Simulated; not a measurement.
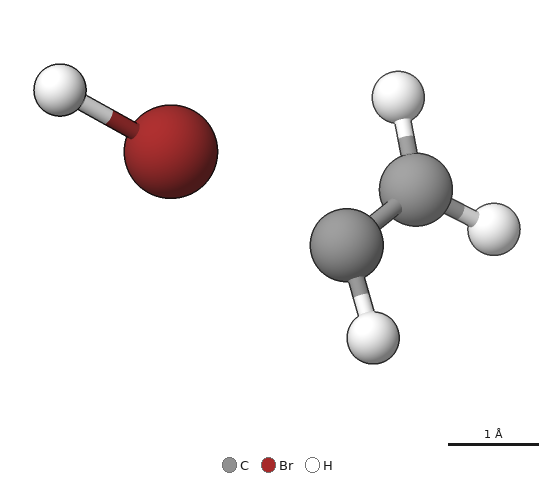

Simulated data, not a measurement (program: the program).

The picture shows a molecular structure as a ball-and-stick model. Every bond is drawn as one stick, whatever its order.

The species has charge −1 and is a spin singlet.

Give the formula.

Answer. C2H4Br(-), 7 atoms: 2 carbon, 4 hydrogen and 1 bromine. Judged by distances it falls into 2 fragments: C2H3, HBr.

Count the bonded pairs by element.

Answer. 3 C–H, 1 C–C, 1 Br–H. Sticks follow a distance rule.

The PBE0-D4/def2-TZVPD run behind this (7 atoms in its input) took 38 s (wall time) on 2 threads of Arm Neoverse V1. The host was shared, so the time is rough. The program was a development build.
